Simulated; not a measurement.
## Run report: CH9ClOSi3, molecular dynamics (part 1 of 3)

System: CH9ClOSi3.
Method: RKS B3LYP-D4/6-31G.

It belongs to a series of runs on one base structure; here: dynamics from the start. Figures and captions count atoms from 1; the log counts them from 0 in places.

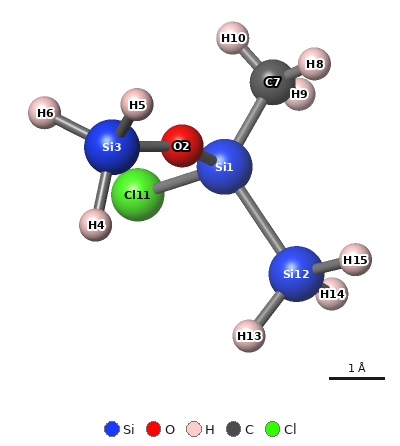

**Figure 1.** The starting structure (ball-and-stick view, seen at a tilt; atoms are numbered from 1 in the order of the input). Bond lengths as drawn: Cl–Si 2.23 Å, C–H 1.09 Å, C–Si 1.89 Å, H–Si 1.50 Å, O–Si 1.69 to 1.71 Å and Si–Si 2.37 Å.

## Input
```yaml
crystal:
  periodic: [false, false, false]
  atoms:
    - { symbol: Si, position_ang: [-0.145263, -0.233735, -0.120541] }
    - { symbol: O, position_ang: [-0.330233, -0.470068, 1.53815] }
    - { symbol: Si, position_ang: [-1.105236, -0.329394, 3.056284] }
    - { symbol: H, position_ang: [-2.485365, -0.919491, 2.981987] }
    - { symbol: H, position_ang: [-0.283302, -1.091311, 4.051053] }
    - { symbol: H, position_ang: [-1.194213, 1.113256, 3.458942] }
    - { symbol: C, position_ang: [1.661849, 0.183539, -0.503163] }
    - { symbol: H, position_ang: [2.305956, -0.650859, -0.206653] }
    - { symbol: H, position_ang: [1.795167, 0.377007, -1.571663] }
    - { symbol: H, position_ang: [1.961756, 1.074459, 0.056443] }
    - { symbol: Cl, position_ang: [-1.325002, 1.577125, -0.669491] }
    - { symbol: Si, position_ang: [-1.109412, -2.037869, -1.310152] }
    - { symbol: H, position_ang: [-2.553821, -2.177212, -0.934936] }
    - { symbol: H, position_ang: [-0.988321, -1.79307, -2.785816] }
    - { symbol: H, position_ang: [-0.380563, -3.304876, -0.961945] }
basis:
  gaussian: { orbitals: "6-31G" }
hamiltonian:
  xc: b3lyp
  dispersion: d4
md:
  timestep: 0.5
  n_steps: 150
  ensemble: nvt_nose_hoover
  temperature: 700.0
  initial_velocities: maxwell_boltzmann
  seed: 116294
```

Launch command:
```bash
dft run input.yaml --threads 1 --pin off --max-ram 2048MiB --backend cpu --events-out ev --progress --plain --runs-dir out
```

## The program's output
```
Engine: dft, x86_64-unknown-linux-gnu
Functional definition: B3LYP
  parameter a0 = 0.2
  parameter ax = 0.72
  parameter ac = 0.81
  exchange = (1 - a0 - ax)*slater_x + ax*b88_x + a0*exact_x
  correlation = (1 - ac)*vwn_rpa_c + ac*lyp_c
1123 factors; integrals over basis functions are off by at most 1.7e-4 eV
mean field evaluation 1: about -39377.1973 eV, gradient 6.5e1 eV
mean field evaluation 2: about -39355.5643 eV, gradient 1.2e2 eV
mean field evaluation 4: about -39385.7242 eV, gradient 5.6e0 eV
mean field evaluation 8: about -39385.8591 eV, gradient 6.7e-2 eV
mean field -39385.85912486 eV, -1447.4036261444 hartree, gradient 1.7e-5 eV, S^2 0.000000; 0 other end points of the search recorded, 0 dependent functions left out
the calculation of the forces begins
reference -39385.85945822 eV, -1447.4036383952 hartree; 41, 41 occupied and 47, 47 virtual orbitals, 1123 factors
md step     0: t =     0.00 fs  T =   700.0 K  F+E_penalty+E_count = -39386.53894053 eV  E_kin = 1.176266 eV  conserved = -39385.36267454 eV  (26 SCF iters)
these checks for a lower state are left out or cut short: starts, cluster_reference, orbital_swaps, neighbouring_geometries, increment
1123 factors; integrals over basis functions are off by at most 1.7e-4 eV
mean field evaluation 16: about -39385.7728 eV, gradient 1.2e0 eV
mean field -39385.83686344 eV, -1447.4028080524 hartree, gradient 8.5e-6 eV, S^2 0.000000; 0 other end points of the search recorded, 0 dependent functions left out
the calculation of the forces begins
reference -39385.83719662 eV, -1447.4028202966 hartree; 41, 41 occupied and 47, 47 virtual orbitals, 1123 factors
md step     1: t =     0.50 fs  T =   686.8 K  F+E_penalty+E_count = -39386.51645280 eV  E_kin = 1.154146 eV  conserved = -39385.36230691 eV  (31 SCF iters, 3 dispersion substeps)
[... from here on the SCF iterations and repeated set-up lines of each step are left out, up to the last step ...]
md step     2: t =     1.00 fs  T =   650.2 K  F+E_penalty+E_count = -39386.45395291 eV  E_kin = 1.092550 eV  conserved = -39385.36140480 eV  (31 SCF iters, 3 dispersion substeps)
md step     3: t =     1.50 fs  T =   598.2 K  F+E_penalty+E_count = -39386.36547321 eV  E_kin = 1.005239 eV  conserved = -39385.36024065 eV  (30 SCF iters, 3 dispersion substeps)
md step     4: t =     2.00 fs  T =   541.6 K  F+E_penalty+E_count = -39386.26922270 eV  E_kin = 0.910110 eV  conserved = -39385.35913078 eV  (31 SCF iters, 3 dispersion substeps)
md step     5: t =     2.50 fs  T =   490.5 K  F+E_penalty+E_count = -39386.18259804 eV  E_kin = 0.824278 eV  conserved = -39385.35835915 eV  (24 SCF iters, 3 dispersion substeps)
md step     6: t =     3.00 fs  T =   452.1 K  F+E_penalty+E_count = -39386.11774328 eV  E_kin = 0.759724 eV  conserved = -39385.35808768 eV  (24 SCF iters, 3 dispersion substeps)
md step     7: t =     3.50 fs  T =   429.0 K  F+E_penalty+E_count = -39386.07900273 eV  E_kin = 0.720803 eV  conserved = -39385.35831012 eV  (25 SCF iters, 3 dispersion substeps)
md step     8: t =     4.00 fs  T =   419.1 K  F+E_penalty+E_count = -39386.06295747 eV  E_kin = 0.704236 eV  conserved = -39385.35888513 eV  (24 SCF iters, 3 dispersion substeps)
md step     9: t =     4.50 fs  T =   417.3 K  F+E_penalty+E_count = -39386.06057421 eV  E_kin = 0.701185 eV  conserved = -39385.35961976 eV  (31 SCF iters, 3 dispersion substeps)
md step    10: t =     5.00 fs  T =   416.7 K  F+E_penalty+E_count = -39386.06024395 eV  E_kin = 0.700219 eV  conserved = -39385.36033703 eV  (31 SCF iters, 3 dispersion substeps)
md step    11: t =     5.50 fs  T =   410.7 K  F+E_penalty+E_count = -39386.05068364 eV  E_kin = 0.690201 eV  conserved = -39385.36088846 eV  (30 SCF iters, 3 dispersion substeps)
md step    12: t =     6.00 fs  T =   394.5 K  F+E_penalty+E_count = -39386.02344935 eV  E_kin = 0.662834 eV  conserved = -39385.36112693 eV  (30 SCF iters, 3 dispersion substeps)
md step    13: t =     6.50 fs  T =   366.0 K  F+E_penalty+E_count = -39385.97534393 eV  E_kin = 0.615068 eV  conserved = -39385.36090189 eV  (30 SCF iters, 3 dispersion substeps)
md step    14: t =     7.00 fs  T =   328.0 K  F+E_penalty+E_count = -39385.91064067 eV  E_kin = 0.551240 eV  conserved = -39385.36014413 eV  (31 SCF iters, 3 dispersion substeps)
md step    15: t =     7.50 fs  T =   287.8 K  F+E_penalty+E_count = -39385.84179023 eV  E_kin = 0.483624 eV  conserved = -39385.35902800 eV  (31 SCF iters, 3 dispersion substeps)
md step    16: t =     8.00 fs  T =   255.5 K  F+E_penalty+E_count = -39385.78634809 eV  E_kin = 0.429286 eV  conserved = -39385.35804230 eV  (32 SCF iters, 3 dispersion substeps)
md step    17: t =     8.50 fs  T =   239.7 K  F+E_penalty+E_count = -39385.75942181 eV  E_kin = 0.402771 eV  conserved = -39385.35775180 eV  (25 SCF iters, 3 dispersion substeps)
md step    18: t =     9.00 fs  T =   242.9 K  F+E_penalty+E_count = -39385.76532607 eV  E_kin = 0.408208 eV  conserved = -39385.35834951 eV  (26 SCF iters, 3 dispersion substeps)
md step    19: t =     9.50 fs  T =   259.9 K  F+E_penalty+E_count = -39385.79483597 eV  E_kin = 0.436759 eV  conserved = -39385.35945911 eV  (31 SCF iters, 3 dispersion substeps)
md step    20: t =    10.00 fs  T =   280.8 K  F+E_penalty+E_count = -39385.83068856 eV  E_kin = 0.471797 eV  conserved = -39385.36044987 eV  (30 SCF iters, 3 dispersion substeps)
md step    21: t =    10.50 fs  T =   296.3 K  F+E_penalty+E_count = -39385.85700336 eV  E_kin = 0.497884 eV  conserved = -39385.36088058 eV  (31 SCF iters, 3 dispersion substeps)
md step    22: t =    11.00 fs  T =   302.0 K  F+E_penalty+E_count = -39385.86619536 eV  E_kin = 0.507510 eV  conserved = -39385.36067073 eV  (31 SCF iters, 3 dispersion substeps)
md step    23: t =    11.50 fs  T =   299.2 K  F+E_penalty+E_count = -39385.86057029 eV  E_kin = 0.502789 eV  conserved = -39385.36000711 eV  (31 SCF iters, 3 dispersion substeps)
md step    24: t =    12.00 fs  T =   293.4 K  F+E_penalty+E_count = -39385.84969087 eV  E_kin = 0.492975 eV  conserved = -39385.35919242 eV  (31 SCF iters, 3 dispersion substeps)
md step    25: t =    12.50 fs  T =   291.6 K  F+E_penalty+E_count = -39385.84574776 eV  E_kin = 0.489953 eV  conserved = -39385.35853347 eV  (31 SCF iters, 3 dispersion substeps)
md step    26: t =    13.00 fs  T =   299.7 K  F+E_penalty+E_count = -39385.85876434 eV  E_kin = 0.503530 eV  conserved = -39385.35825346 eV  (25 SCF iters, 3 dispersion substeps)
md step    27: t =    13.50 fs  T =   320.1 K  F+E_penalty+E_count = -39385.89306926 eV  E_kin = 0.537971 eV  conserved = -39385.35842608 eV  (25 SCF iters, 3 dispersion substeps)
md step    28: t =    14.00 fs  T =   351.6 K  F+E_penalty+E_count = -39385.94607495 eV  E_kin = 0.590791 eV  conserved = -39385.35896131 eV  (24 SCF iters, 3 dispersion substeps)
md step    29: t =    14.50 fs  T =   389.2 K  F+E_penalty+E_count = -39386.00954728 eV  E_kin = 0.653953 eV  conserved = -39385.35967338 eV  (31 SCF iters, 3 dispersion substeps)
md step    30: t =    15.00 fs  T =   426.4 K  F+E_penalty+E_count = -39386.07242470 eV  E_kin = 0.716591 eV  conserved = -39385.36037018 eV  (31 SCF iters, 3 dispersion substeps)
md step    31: t =    15.50 fs  T =   457.0 K  F+E_penalty+E_count = -39386.12379424 eV  E_kin = 0.767919 eV  conserved = -39385.36092186 eV  (31 SCF iters, 3 dispersion substeps)
md step    32: t =    16.00 fs  T =   475.7 K  F+E_penalty+E_count = -39386.15504963 eV  E_kin = 0.799394 eV  conserved = -39385.36125501 eV  (31 SCF iters, 3 dispersion substeps)
md step    33: t =    16.50 fs  T =   479.7 K  F+E_penalty+E_count = -39386.16121736 eV  E_kin = 0.806088 eV  conserved = -39385.36130899 eV  (31 SCF iters, 3 dispersion substeps)
md step    34: t =    17.00 fs  T =   468.8 K  F+E_penalty+E_count = -39386.14201477 eV  E_kin = 0.787776 eV  conserved = -39385.36100661 eV  (31 SCF iters, 3 dispersion substeps)
md step    35: t =    17.50 fs  T =   446.4 K  F+E_penalty+E_count = -39386.10298826 eV  E_kin = 0.750044 eV  conserved = -39385.36029368 eV  (31 SCF iters, 3 dispersion substeps)
md step    36: t =    18.00 fs  T =   419.4 K  F+E_penalty+E_count = -39386.05607427 eV  E_kin = 0.704728 eV  conserved = -39385.35925890 eV  (27 SCF iters, 3 dispersion substeps)
md step    37: t =    18.50 fs  T =   397.6 K  F+E_penalty+E_count = -39386.01784347 eV  E_kin = 0.668055 eV  conserved = -39385.35824702 eV  (25 SCF iters, 3 dispersion substeps)
md step    38: t =    19.00 fs  T =   389.9 K  F+E_penalty+E_count = -39386.00402588 eV  E_kin = 0.655253 eV  conserved = -39385.35777208 eV  (25 SCF iters, 3 dispersion substeps)
md step    39: t =    19.50 fs  T =   400.6 K  F+E_penalty+E_count = -39386.02182440 eV  E_kin = 0.673203 eV  conserved = -39385.35817821 eV  (25 SCF iters, 3 dispersion substeps)
md step    40: t =    20.00 fs  T =   426.0 K  F+E_penalty+E_count = -39386.06495582 eV  E_kin = 0.715785 eV  conserved = -39385.35932661 eV  (31 SCF iters, 3 dispersion substeps)
md step    41: t =    20.50 fs  T =   455.8 K  F+E_penalty+E_count = -39386.11577246 eV  E_kin = 0.765916 eV  conserved = -39385.36066640 eV  (31 SCF iters, 3 dispersion substeps)
md step    42: t =    21.00 fs  T =   478.1 K  F+E_penalty+E_count = -39386.15345098 eV  E_kin = 0.803351 eV  conserved = -39385.36161725 eV  (31 SCF iters, 3 dispersion substeps)
md step    43: t =    21.50 fs  T =   483.9 K  F+E_penalty+E_count = -39386.16281587 eV  E_kin = 0.813198 eV  conserved = -39385.36187651 eV  (31 SCF iters, 3 dispersion substeps)
md step    44: t =    22.00 fs  T =   470.6 K  F+E_penalty+E_count = -39386.13919639 eV  E_kin = 0.790738 eV  conserved = -39385.36146641 eV  (30 SCF iters, 3 dispersion substeps)
md step    45: t =    22.50 fs  T =   441.2 K  F+E_penalty+E_count = -39386.08833442 eV  E_kin = 0.741441 eV  conserved = -39385.36062977 eV  (31 SCF iters, 3 dispersion substeps)
md step    46: t =    23.00 fs  T =   403.2 K  F+E_penalty+E_count = -39386.02275769 eV  E_kin = 0.677480 eV  conserved = -39385.35970342 eV  (31 SCF iters, 3 dispersion substeps)
md step    47: t =    23.50 fs  T =   364.6 K  F+E_penalty+E_count = -39385.95660051 eV  E_kin = 0.612673 eV  conserved = -39385.35899422 eV  (30 SCF iters, 3 dispersion substeps)
md step    48: t =    24.00 fs  T =   332.0 K  F+E_penalty+E_count = -39385.90083507 eV  E_kin = 0.557827 eV  conserved = -39385.35867032 eV  (31 SCF iters, 3 dispersion substeps)
md step    49: t =    24.50 fs  T =   308.3 K  F+E_penalty+E_count = -39385.86059878 eV  E_kin = 0.518107 eV  conserved = -39385.35871646 eV  (32 SCF iters, 3 dispersion substeps)
md step    50: t =    25.00 fs  T =   293.4 K  F+E_penalty+E_count = -39385.83532121 eV  E_kin = 0.493107 eV  conserved = -39385.35898191 eV  (32 SCF iters, 3 dispersion substeps)
md step    51: t =    25.50 fs  T =   285.0 K  F+E_penalty+E_count = -39385.82091170 eV  E_kin = 0.478918 eV  conserved = -39385.35929893 eV  (31 SCF iters, 3 dispersion substeps)
md step    52: t =    26.00 fs  T =   280.1 K  F+E_penalty+E_count = -39385.81232852 eV  E_kin = 0.470605 eV  conserved = -39385.35956790 eV  (31 SCF iters, 3 dispersion substeps)
md step    53: t =    26.50 fs  T =   276.0 K  F+E_penalty+E_count = -39385.80522162 eV  E_kin = 0.463843 eV  conserved = -39385.35976798 eV  (31 SCF iters, 3 dispersion substeps)
md step    54: t =    27.00 fs  T =   271.1 K  F+E_penalty+E_count = -39385.79645856 eV  E_kin = 0.455500 eV  conserved = -39385.35989922 eV  (27 SCF iters, 3 dispersion substeps)
md step    55: t =    27.50 fs  T =   264.2 K  F+E_penalty+E_count = -39385.78431810 eV  E_kin = 0.443897 eV  conserved = -39385.35991438 eV  (31 SCF iters, 3 dispersion substeps)
md step    56: t =    28.00 fs  T =   255.7 K  F+E_penalty+E_count = -39385.76927761 eV  E_kin = 0.429615 eV  conserved = -39385.35970833 eV  (31 SCF iters, 3 dispersion substeps)
md step    57: t =    28.50 fs  T =   248.1 K  F+E_penalty+E_count = -39385.75548292 eV  E_kin = 0.416871 eV  conserved = -39385.35920629 eV  (31 SCF iters, 3 dispersion substeps)
md step    58: t =    29.00 fs  T =   246.5 K  F+E_penalty+E_count = -39385.75152621 eV  E_kin = 0.414143 eV  conserved = -39385.35853003 eV  (32 SCF iters, 3 dispersion substeps)
md step    59: t =    29.50 fs  T =   257.0 K  F+E_penalty+E_count = -39385.76820677 eV  E_kin = 0.431853 eV  conserved = -39385.35807730 eV  (25 SCF iters, 3 dispersion substeps)
md step    60: t =    30.00 fs  T =   283.6 K  F+E_penalty+E_count = -39385.81243157 eV  E_kin = 0.476484 eV  conserved = -39385.35830569 eV  (25 SCF iters, 3 dispersion substeps)
md step    61: t =    30.50 fs  T =   323.9 K  F+E_penalty+E_count = -39385.88054544 eV  E_kin = 0.544313 eV  conserved = -39385.35932072 eV  (32 SCF iters, 3 dispersion substeps)
md step    62: t =    31.00 fs  T =   369.1 K  F+E_penalty+E_count = -39385.95695249 eV  E_kin = 0.620193 eV  conserved = -39385.36069585 eV  (31 SCF iters, 3 dispersion substeps)
md step    63: t =    31.50 fs  T =   406.8 K  F+E_penalty+E_count = -39386.02049581 eV  E_kin = 0.683640 eV  conserved = -39385.36175934 eV  (31 SCF iters, 3 dispersion substeps)
md step    64: t =    32.00 fs  T =   427.6 K  F+E_penalty+E_count = -39386.05453967 eV  E_kin = 0.718465 eV  conserved = -39385.36203311 eV  (31 SCF iters, 3 dispersion substeps)
md step    65: t =    32.50 fs  T =   428.4 K  F+E_penalty+E_count = -39386.05434911 eV  E_kin = 0.719958 eV  conserved = -39385.36144826 eV  (31 SCF iters, 3 dispersion substeps)
md step    66: t =    33.00 fs  T =   414.3 K  F+E_penalty+E_count = -39386.02838908 eV  E_kin = 0.696250 eV  conserved = -39385.36029257 eV  (31 SCF iters, 3 dispersion substeps)
md step    67: t =    33.50 fs  T =   395.3 K  F+E_penalty+E_count = -39385.99405412 eV  E_kin = 0.664226 eV  conserved = -39385.35904963 eV  (30 SCF iters, 3 dispersion substeps)
md step    68: t =    34.00 fs  T =   382.3 K  F+E_penalty+E_count = -39385.97026926 eV  E_kin = 0.642332 eV  conserved = -39385.35820053 eV  (31 SCF iters, 3 dispersion substeps)
md step    69: t =    34.50 fs  T =   382.9 K  F+E_penalty+E_count = -39385.97008631 eV  E_kin = 0.643364 eV  conserved = -39385.35802670 eV  (24 SCF iters, 3 dispersion substeps)
md step    70: t =    35.00 fs  T =   398.8 K  F+E_penalty+E_count = -39385.99630436 eV  E_kin = 0.670189 eV  conserved = -39385.35849943 eV  (25 SCF iters, 3 dispersion substeps)
md step    71: t =    35.50 fs  T =   426.1 K  F+E_penalty+E_count = -39386.04173303 eV  E_kin = 0.715927 eV  conserved = -39385.35934586 eV  (31 SCF iters, 3 dispersion substeps)
md step    72: t =    36.00 fs  T =   456.9 K  F+E_penalty+E_count = -39386.09320420 eV  E_kin = 0.767768 eV  conserved = -39385.36022891 eV  (31 SCF iters, 3 dispersion substeps)
md step    73: t =    36.50 fs  T =   483.2 K  F+E_penalty+E_count = -39386.13667842 eV  E_kin = 0.811907 eV  conserved = -39385.36091320 eV  (27 SCF iters, 3 dispersion substeps)
md step    74: t =    37.00 fs  T =   498.2 K  F+E_penalty+E_count = -39386.16099545 eV  E_kin = 0.837249 eV  conserved = -39385.36131088 eV  (31 SCF iters, 3 dispersion substeps)
md step    75: t =    37.50 fs  T =   498.2 K  F+E_penalty+E_count = -39386.15948399 eV  E_kin = 0.837084 eV  conserved = -39385.36142385 eV  (31 SCF iters, 3 dispersion substeps)
md step    76: t =    38.00 fs  T =   481.7 K  F+E_penalty+E_count = -39386.13016658 eV  E_kin = 0.809377 eV  conserved = -39385.36126168 eV  (32 SCF iters, 3 dispersion substeps)
md step    77: t =    38.50 fs  T =   450.4 K  F+E_penalty+E_count = -39386.07572307 eV  E_kin = 0.756783 eV  conserved = -39385.36080330 eV  (30 SCF iters, 3 dispersion substeps)
md step    78: t =    39.00 fs  T =   408.7 K  F+E_penalty+E_count = -39386.00372448 eV  E_kin = 0.686841 eV  conserved = -39385.36004414 eV  (31 SCF iters, 3 dispersion substeps)
md step    79: t =    39.50 fs  T =   364.0 K  F+E_penalty+E_count = -39385.92641979 eV  E_kin = 0.611653 eV  conserved = -39385.35910870 eV  (32 SCF iters, 3 dispersion substeps)
md step    80: t =    40.00 fs  T =   324.7 K  F+E_penalty+E_count = -39385.85851945 eV  E_kin = 0.545614 eV  conserved = -39385.35831522 eV  (32 SCF iters, 3 dispersion substeps)
md step    81: t =    40.50 fs  T =   297.9 K  F+E_penalty+E_count = -39385.81224367 eV  E_kin = 0.500587 eV  conserved = -39385.35804774 eV  (25 SCF iters, 3 dispersion substeps)
md step    82: t =    41.00 fs  T =   285.9 K  F+E_penalty+E_count = -39385.79161689 eV  E_kin = 0.480466 eV  conserved = -39385.35847664 eV  (24 SCF iters, 3 dispersion substeps)
md step    83: t =    41.50 fs  T =   285.0 K  F+E_penalty+E_count = -39385.79006695 eV  E_kin = 0.478945 eV  conserved = -39385.35937830 eV  (33 SCF iters, 3 dispersion substeps)
md step    84: t =    42.00 fs  T =   287.3 K  F+E_penalty+E_count = -39385.79379645 eV  E_kin = 0.482728 eV  conserved = -39385.36027125 eV  (32 SCF iters, 3 dispersion substeps)
```

The B3LYP-D4/6-31G dynamics run behind this (15 atoms in its input) needed 12 min on one thread of Intel Xeon 6975P-C (Granite Rapids), with a peak memory of 0.25 GiB. The host was shared, and the program was a development build.
